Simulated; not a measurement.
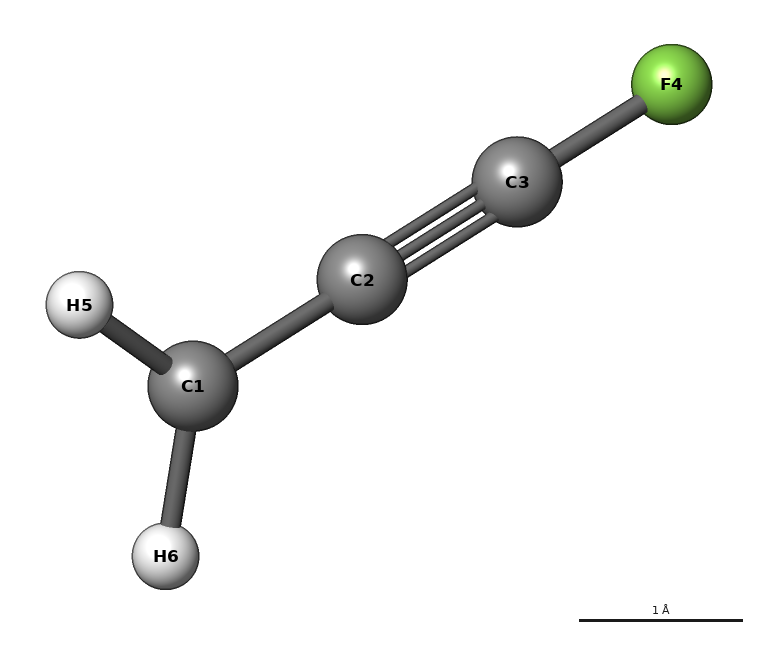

Orthographic view with a scale bar. The species has charge +1 and is a spin singlet. Computed geometry: PBE0-D4/def2-TZVP optimisation. No frequency run is at hand to confirm it as a minimum.

Give an XYZ file in the frame of the picture: x to the right, y up, z towards the viewer, origin at the mean of the atomic positions.

```xyz
6
C3H2F
C   -0.85  -0.54   0.42
C    0.19   0.12  -0.09
C    1.15   0.72  -0.56
F    2.10   1.32  -1.03
H   -1.55  -0.04   1.09
H   -1.02  -1.59   0.18
```

Cost: the PBE0-D4/def2-TZVP relaxation behind this (6 atoms in its input) took 15 s of wall time on 2 threads of Arm Neoverse V1. The host was shared, and the program was a development build.
